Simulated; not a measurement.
# CH3AlCl2S: single-point calculation

The run: single-point calculation of CH3AlCl2S (AlCl2(SMe)), multiplicity 2. Method and program: UKS PBE/cc-pVTZ-DK.

The geometry comes from this level: r2SCAN-D4/def2-SVP.

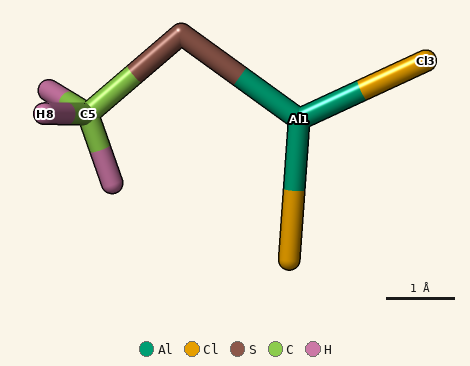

Figure 1. The input geometry (stick view, seen at a tilt; atoms are numbered from 1 in the order of the input). Sticks mark near contacts.

Input file
```yaml
crystal:
  periodic: [false, false, false]
  atoms:
    - {symbol: Al, position_ang: [0.285681, 1.491721, -0.729081]}
    - {symbol: Cl, position_ang: [2.266362, 1.160017, -0.117153]}
    - {symbol: Cl, position_ang: [-0.200884, 3.250976, -1.747653]}
    - {symbol: S, position_ang: [-1.264491, 0.045270, -0.337132]}
    - {symbol: C, position_ang: [-0.390919, -1.281831, 0.593363]}
    - {symbol: H, position_ang: [0.692743, -1.111439, 0.639937]}
    - {symbol: H, position_ang: [-0.588841, -2.235299, 0.085599]}
    - {symbol: H, position_ang: [-0.799670, -1.319415, 1.612120]}
basis:
  gaussian: {orbitals: cc-pVTZ-DK}
magnetization: {spin_polarized: true, initial_magnetization: 1}
hamiltonian: {xc: {name: PBE}}
output: {forces: true}
```

Launched with:
```bash
dft run in.yaml --threads 2 --pin off --events-out ev --progress --plain --max-ram 32768MiB --backend cpu
```

The program's output
```
Error: a molecule whose nuclei and cores have a total charge of 72 cannot have a net charge of 0 together with 1 unpaired electrons
```

What the run reported

- outcome: refused by the program
- hardware: 2 CPU threads, shared host

Diagnosis

This input holds a deliberate fault: the charge and multiplicity don't fit the number of electrons. The program refused the input: “a molecule whose nuclei and cores have a total charge of 72 cannot have a net charge of 0 together with 1 unpaired electrons”

Run time: the run behind this (8 atoms in its input) lasted 0.05 s of wall time on 4 threads of Arm Neoverse V2. The machine was shared, and the program was a development build.
